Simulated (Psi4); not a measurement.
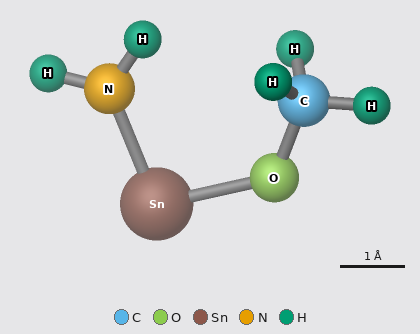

*The input geometry (ball-and-stick view, seen at a tilt). Sticks mark near contacts.*

Bond lengths as drawn: C–H 1.10 Å, C–O 1.40 Å, H–N 1.01 Å, N–Sn 2.02 Å and O–Sn 1.98 Å.

CH$_{5}$NOSn: single-point calculation

The run: single-point calculation of CH$_{5}$NOSn, SMILES C[O][Sn][NH2]. Method and program: wB97X-D/def2-SVPD, RKS, core potentials def2 (Psi4 1.11).

The geometry comes from this level: PBE0-D4/def2-TZVP.

### The input (input.inp)
```
memory 1.6 GB

molecule {
  0 1
  C      0.312100     1.250800    -0.463800
  O      1.272700     0.692500     0.383500
  Sn     1.184200    -1.094900     1.240500
  N     -0.602900    -1.616900     0.458400
  H      0.158200     0.654300    -1.374600
  H      0.643900     2.247000    -0.776000
  H     -0.664300     1.367900     0.028000
  H     -1.162300    -1.047400    -0.158300
  H     -1.053000    -2.499600     0.645100
  symmetry c1
}

set {
  basis     def2-SVPD
  reference rks
  scf_type  df
  guess     gwh
}

e = energy("wb97x-d")
print_variables()
```

Hardware: 1 thread of Intel Xeon (Sapphire Rapids), 16 GiB of memory available, shared host.

Launch command:
```bash
psi4 -i input.inp -o input.out -n 1
```

### Log
```
Psi4 1.11 release

   => Loading Basis Set <=

    Name: DEF2-SVPD
    Role: ORBITAL
    Keyword: BASIS

    !!!  WARNING: ECP capability is in beta. Please check occupations closely.  !!!

   => WB97X-D: Empirical Dispersion <=

    Chai and Head-Gordon Dispersion Correction

        s6 =       1.000000

         ---------------------------------------------------------
                                   SCF
                              RKS Reference
                        1 Threads,   1525 MiB Core
         ---------------------------------------------------------

  ==> Geometry <==

    Molecular point group: c1
    Full point group: C1

    Geometry (in Angstrom), charge = 0, multiplicity = 1:

       Center              X                  Y                   Z               Mass
    ------------   -----------------  -----------------  -----------------  -----------------
         C           -0.619699107945     2.012205789847    -1.386755383107    12.000000000000
         O            0.340900892055     1.453905789847    -0.539455383107    15.994914619570
         SN           0.252400892055    -0.333494210153     0.317544616893   119.902201630000
         N           -1.534699107945    -0.855494210153    -0.464555383107    14.003074004430
         H           -0.773599107945     1.415705789847    -2.297555383107     1.007825032230
         H           -0.287899107945     3.008405789847    -1.698955383107     1.007825032230
         H           -1.596099107945     2.129305789847    -0.894955383107     1.007825032230
         H           -2.094099107945    -0.285994210153    -1.081255383107     1.007825032230
         H           -1.984799107945    -1.738194210153    -0.277855383107     1.007825032230

  Running in c1 symmetry.

  Rotational constants: A =      0.23215  B =      0.10176  C =      0.07170 [cm^-1]
  Rotational constants: A =   6959.66938  B =   3050.67721  C =   2149.64398 [MHz]
  Nuclear repulsion =  196.137045423832916

  Charge       = 0
  Multiplicity = 1
  Electrons    = 48
  Nalpha       = 24
  Nbeta        = 24

  ==> Algorithm <==

  SCF Algorithm Type is DF.
  DIIS enabled.
  MOM disabled.
  Fractional occupation disabled.
  Guess Type is GWH.
  Energy threshold   = 1.00e-06
  Density threshold  = 1.00e-06
  Integral threshold = 1.00e-12

  ==> Primary Basis <==

  Basis Set: DEF2-SVPD
    Blend: DEF2-SVPD
    Number of shells: 57
    Number of basis functions: 135
    Number of Cartesian functions: 144
    Spherical Harmonics?: true
    Max angular momentum: 2

  Core potential: DEF2-SVPD
    Number of shells: 4
    Number of ECP primitives: 18
    Number of ECP core electrons: 28
    Max angular momentum: 3

  ==> DFT Potential <==

   => LibXC <=

    Version 7.1.2

   => Composite Functional: WB97X-D <=

    wB97X-D Hyb-GGA Exchange-Correlation Functional

    Deriv               =              1
    GGA                 =           TRUE
    Meta                =          FALSE

    Exchange Hybrid     =           TRUE
    MP2 Hybrid          =          FALSE

   => Exchange-Correlation Functionals <=

    1.0000   wB97X-D range-separated functional

   => Exact (HF) Exchange <=

    0.7780            HF,LR [omega = 0.2000]
    0.2220               HF

   => LibXC Density Thresholds  <==

    XC_HYB_GGA_XC_WB97X_D:  1.00E-14

   => Molecular Quadrature <=

    Radial Scheme          =       TREUTLER
    Pruning Scheme         =           NONE
    Nuclear Scheme         =       TREUTLER

    Blocking Scheme        =         OCTREE
    BS radius alpha        =              1
    Pruning alpha          =              1
    Radial Points          =             75
    Spherical Points       =            302
    Total Points           =         194477
    Total Blocks           =           1508
    Max Points             =            256
    Max Functions          =            134
    Weights Tolerance      =       1.00E-15

   => Loading Basis Set <=

    Name: (DEF2-SVPD AUX)
    Role: JKFIT
    Keyword: DF_BASIS_SCF

  ==> Integral Setup <==

  DFHelper Memory: AOs need 0.225 GiB; user supplied 0.462 GiB.
  SCF_SUBTYPE=INCORE selected. In-core MEM_DF algorithm will be used.
  Using in-core AOs.

  ==> MemDFJK: Density-Fitted J/K Matrices <==

    J tasked:                   Yes
    K tasked:                   Yes
    wK tasked:                  Yes
    Omega:                2.000E-01
    Memory [MiB]:               473
    Algorithm:                 Core
    Schwarz Cutoff:           1E-12
    Mask sparsity (%):       0.4060
    Fitting Condition:        1E-10

   => Auxiliary Basis Set <=

  Basis Set: (DEF2-SVPD AUX)
    Blend: DEF2-UNIVERSAL-JKFIT
    Number of shells: 151
    Number of basis functions: 537
    Number of Cartesian functions: 684
    Spherical Harmonics?: true
    Max angular momentum: 5

  Cached 100.0% of DFT collocation blocks in 0.655 [GiB].

  Minimum eigenvalue in the overlap matrix is 2.1425472306E-04.
  Reciprocal condition number of the overlap matrix is 2.4015857121E-05.
    Using symmetric orthogonalization.

  ==> Pre-Iterations <==

  SCF Guess: Generalized Wolfsberg-Helmholtz applied to core Hamiltonian.

   -------------------------------------------------------
    Irrep   Nso     Nmo     Nalpha   Nbeta   Ndocc  Nsocc
   -------------------------------------------------------
     A        135     135      24      24      24       0
   -------------------------------------------------------
    Total     135     135      24      24      24       0
   -------------------------------------------------------

  ==> Iterations <==

                           Total Energy        Delta E     RMS |[F,P]|

   @DF-RKS iter   1:  -379.19547064810007   -3.79195e+02   7.51925e-02 ADIIS/DIIS
   @DF-RKS iter   2:  -383.92388456211427   -4.72841e+00   1.32787e-02 ADIIS/DIIS
   @DF-RKS iter   3:  -382.25772971600384    1.66615e+00   1.75237e-02 ADIIS/DIIS
   @DF-RKS iter   4:  -385.23614244668408   -2.97841e+00   2.91985e-03 ADIIS/DIIS
   @DF-RKS iter   5:  -385.28632398535689   -5.01815e-02   2.07893e-03 ADIIS/DIIS
   @DF-RKS iter   6:  -385.31968811785487   -3.33641e-02   3.86527e-04 ADIIS/DIIS
   @DF-RKS iter   7:  -385.32080597279321   -1.11785e-03   1.26827e-04 ADIIS/DIIS
   @DF-RKS iter   8:  -385.32101118815643   -2.05215e-04   3.14731e-05 DIIS
   @DF-RKS iter   9:  -385.32103217424418   -2.09861e-05   8.32983e-06 DIIS
   @DF-RKS iter  10:  -385.32103407953730   -1.90529e-06   3.46621e-06 DIIS
   @DF-RKS iter  11:  -385.32103432724693   -2.47710e-07   9.59542e-07 DIIS
  Energy and wave function converged.

  ==> Post-Iterations <==

   Electrons on quadrature grid:
      Ntotal   =   47.9999547740 ; deviation = -4.523e-05

    Orbital Energies [Eh]
    ---------------------

    Doubly Occupied:

       1A    -19.234850     2A    -14.427278     3A    -10.330440
       4A     -5.203996     5A     -3.545233     6A     -3.540178
       7A     -3.535255     8A     -1.127166     9A     -1.114847
      10A     -1.111259    11A     -1.107045    12A     -1.103187
      13A     -1.045534    14A     -0.910993    15A     -0.744802
      16A     -0.586428    17A     -0.566100    18A     -0.518940
      19A     -0.507767    20A     -0.498089    21A     -0.364835
      22A     -0.357964    23A     -0.338501    24A     -0.333963

    Virtual:

      25A      0.000996    26A      0.055714    27A      0.075956
      28A      0.084624    29A      0.114045    30A      0.139536
      31A      0.148437    32A      0.154562    33A      0.172494
      34A      0.183616    35A      0.190849    36A      0.191450
      37A      0.206689    38A      0.220480    39A      0.230352
      40A      0.235942    41A      0.250105    42A      0.265064
      43A      0.280229    44A      0.309488    45A      0.310037
      46A      0.328668    47A      0.350846    48A      0.359009
      49A      0.365460    50A      0.369246    51A      0.382942
      52A      0.405706    53A      0.410577    54A      0.422592
      55A      0.429079    56A      0.432680    57A      0.444732
      58A      0.460837    59A      0.470550    60A      0.479804
      61A      0.497832    62A      0.507847    63A      0.510721
      64A      0.526987    65A      0.538711    66A      0.548466
      67A      0.565285    68A      0.566222    69A      0.597772
      70A      0.614616    71A      0.629536    72A      0.637832
      73A      0.647547    74A      0.656979    75A      0.692776
      76A      0.714034    77A      0.720435    78A      0.763573
      79A      0.775562    80A      0.824091    81A      0.847489
      82A      0.879220    83A      0.933258    84A      0.949643
      85A      1.000562    86A      1.023592    87A      1.072143
      88A      1.097240    89A      1.100398    90A      1.147761
      91A      1.161850    92A      1.208379    93A      1.255478
      94A      1.338387    95A      1.429820    96A      1.595733
      97A      1.599320    98A      1.638902    99A      1.659638
     100A      1.726057   101A      1.761416   102A      1.786139
     103A      1.787678   104A      1.833671   105A      1.886485
     106A      1.949538   107A      1.983661   108A      2.032143
     109A      2.057309   110A      2.088349   111A      2.115669
     112A      2.118879   113A      2.165244   114A      2.296975
     115A      2.418527   116A      2.455689   117A      2.547051
     118A      2.583337   119A      2.616384   120A      2.752368
     121A      2.854557   122A      2.883025   123A      2.971935
     124A      3.042541   125A      3.126377   126A      3.180038
     127A      3.226787   128A      3.238014   129A      3.354743
     130A      3.595865   131A      3.612402   132A     15.041999
     133A     15.974567   134A     16.585080   135A     53.154494

    Final Occupation by Irrep:
              A
    DOCC [    24 ]
    NA   [    24 ]
    NB   [    24 ]

  @DF-RKS Final Energy:  -385.32103432724693

   => Energetics <=

    Nuclear Repulsion Energy =            196.1370454238329160
    One-Electron Energy =                -999.7112193517118612
    Two-Electron Energy =                 446.4482469605399615
    DFT Exchange-Correlation Energy =     -28.1916313849077227
    Empirical Dispersion Energy =          -0.0034759750001807
    VV10 Nonlocal Energy =                  0.0000000000000000
    Total Energy =                       -385.3210343272469345

Computation Completed

Properties will be evaluated at   0.000000,   0.000000,   0.000000 [a0]

Properties computed using the SCF density matrix

 Multipole Moments:

 ------------------------------------------------------------------------------------
     Multipole            Electronic (a.u.)      Nuclear  (a.u.)        Total (a.u.)
 ------------------------------------------------------------------------------------

 L = 1.  Multiply by 2.5417464519 to convert [e a0] to [Debye]
 Dipole X            :         23.9089311          -24.4106453           -0.5017141
 Dipole Y            :        -28.7289874           28.1727512           -0.5562362
 Dipole Z            :         28.6242479          -28.6343744           -0.0101265
 Magnitude           :                                                    0.7491451

 ------------------------------------------------------------------------------------

	total time  =         11 seconds =       0.18 minutes

  Variable Map:
  ----------------------------------------------------------------------------
  "CURRENT ENERGY"                       =>    -385.321034327247
  "CURRENT REFERENCE ENERGY"             =>    -385.321034327247
  "DD SOLVATION ENERGY"                  =>       0.000000000000
  "DFT FUNCTIONAL TOTAL ENERGY"          =>    -385.317558352247
  "DFT TOTAL ENERGY"                     =>    -385.321034327247
  "DFT VV10 ENERGY"                      =>       0.000000000000
  "DFT XC ENERGY"                        =>     -28.191631384908
  "DISPERSION CORRECTION ENERGY"         =>      -0.003475975000
  "GRID ELECTRONS ALPHA"                 =>      23.999977386977
  "GRID ELECTRONS BETA"                  =>      23.999977386977
  "GRID ELECTRONS TOTAL"                 =>      47.999954773955
  "NUCLEAR REPULSION ENERGY"             =>     196.137045423833
  "ONE-ELECTRON ENERGY"                  =>    -999.711219351712
  "PCM POLARIZATION ENERGY"              =>       0.000000000000
  "PE ENERGY"                            =>       0.000000000000
  "SCF ITERATION ENERGY"                 =>    -385.321034327247
  "SCF ITERATIONS"                       =>      11.000000000000
  "SCF TOTAL ENERGY"                     =>    -385.321034327247
  "TWO-ELECTRON ENERGY"                  =>     446.448246960540
  "WB97X-D DISPERSION CORRECTION ENERGY" =>      -0.003475975000
  "XC GRID RADIAL POINTS"                =>      75.000000000000
  "XC GRID SPHERICAL POINTS"             =>     302.000000000000
  "XC GRID TOTAL POINTS"                 =>  194477.000000000000

  Array Variable Map:
  ----------------------------------------------------------------------------
  "CURRENT DIPOLE"                       =>      -0.501714134267 ... -0.010126505154 1 by 3
  "SCF DIPOLE"                           =>      -0.501714134267 ... -0.010126505154 1 by 3
  "SCF TOTAL ENERGIES"                   =>    -379.195470648100 ... -385.321034327247 1 by 11

    Psi4 run time: 0:00:10.76
```

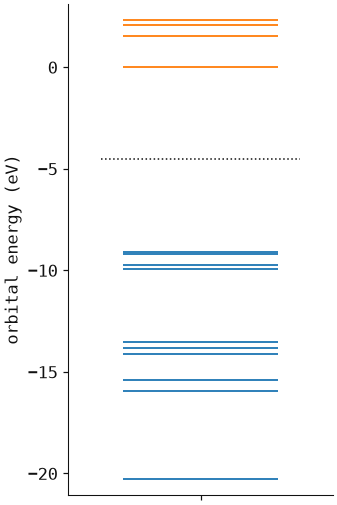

*Orbital energies near the frontier; the dotted line parts filled from empty levels, and levels within 0.02 eV of each other stand side by side.*

Highest filled −9.09 eV, lowest empty 0.03 eV, 9.12 eV apart.

### Key numbers

| quantity | value |
| --- | --- |
| outcome | converged |
| total energy | −385.321034 hartree |
| dispersion energy | −0.003476 hartree |
| basis functions | 135 |
| HOMO | −9.09 eV |
| LUMO | 0.03 eV |
| dipole moment | 1.90 D |
| wall time | 12 s |
| peak memory | 1.1 GiB |
